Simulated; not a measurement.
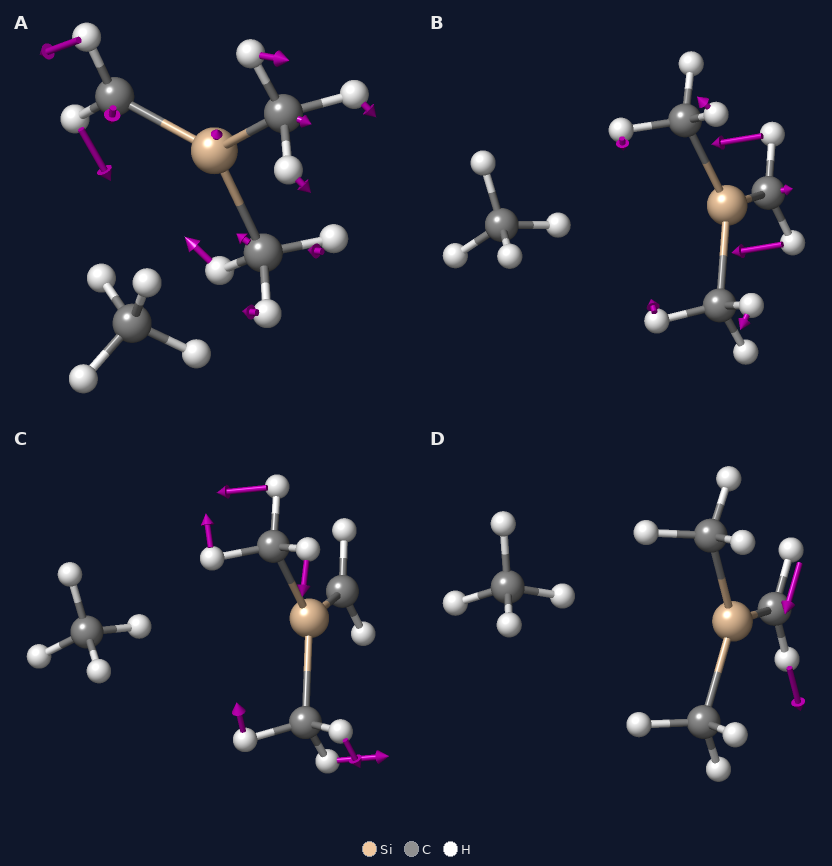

4 normal modes of one molecule or complex, as arrows. Harmonic vibrations computed with RKS PBE0-D4/def2-TZVP at a stationary point of the same level.

Match the panels to the wavenumbers 226 cm⁻¹, 683 cm⁻¹, 1436 cm⁻¹, 3250 cm⁻¹.

Answer. A: 226 cm⁻¹
B: 683 cm⁻¹
C: 1436 cm⁻¹, H–C–H bending
D: 3250 cm⁻¹, out-of-phase stretching of 2 C–H bonds

The PBE0-D4/def2-TZVP vibrational analysis behind this (17 atoms in its input) took 96 s of wall time on 8 threads of Intel Xeon 6975P-C. The host was shared, so the time is rough. The program was a development build.
